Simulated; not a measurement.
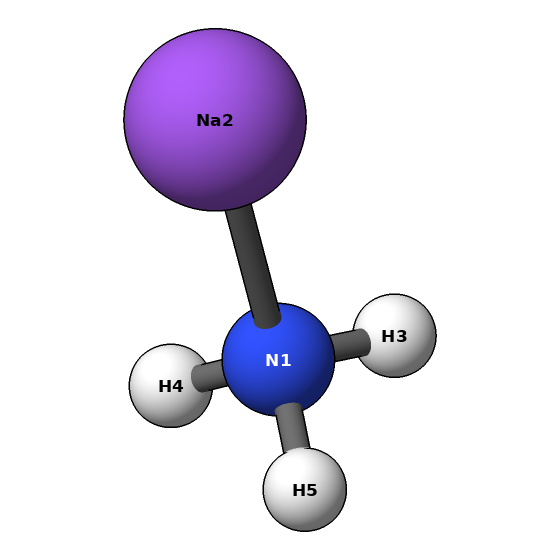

The questions are on Mulliken charges. State: charge +1, singlet. The geometry was computed by an optimisation with PBE-D4/def2-SVP. No frequency run is at hand to confirm it as a minimum. Properties computed with RKS PBE-D4/def2-SVP.

List the Mulliken charges.

| atom | value (e) |
| --- | --- |
| N1 | −0.29 |
| Na2 | 0.81 |
| H3 | 0.16 |
| H4 | 0.16 |
| H5 | 0.16 |

Mulliken values depend strongly on the basis set and can even reverse the polarity of a bond.

Time and hardware: the run behind this (5 atoms in its input) took 18 s (wall time) on 2 threads of Intel Xeon Platinum 8488C. The host was shared, and the program was a development build.
